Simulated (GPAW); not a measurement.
# TiSe₂: electron bands

A single layer of TiSe₂ with a hexagonal cell, 3.2 Å from its lowest to its highest nuclei; a = 3.392 Å in the plane. The plot shows bands computed with LDA in GPAW (a plane-wave cutoff of 450 eV). Dots are the computed points. Zero is the top of the valence band.

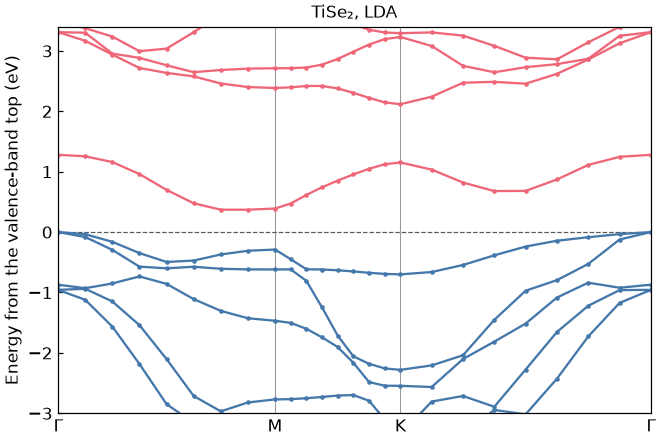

## Questions

1. Where on the path does the valence band peak?
2. Where does the lowest empty state lie?
3. Is the gap on this path direct, and how large is it?

## Answers

1. At Γ.
2. Between M and Γ (about 25 % of the way from M).
3. Indirect, 0.37 eV; the smallest vertical gap is 0.68 eV.

Gaps from LDA tend to fall short of measured ones, often by a third or more. The run leaves out spin–orbit coupling, which splits some of these bands by up to a few tenths of an eV.

Wall times in the study that this comes from, which may hold more runs than are used here (GPAW, LDA, TiSe2, 3 atoms, cutoff 450 eV), all on 8 MPI ranks of Arm Neoverse V1, shared host:

| run | k-mesh | wall time |
| --- | --- | --- |
| SCF | 12×12×1 | 7.8 s |
| bands | – | 7 s |

Each time is that of one step. Some steps read the files of earlier runs, which need not all be listed here.
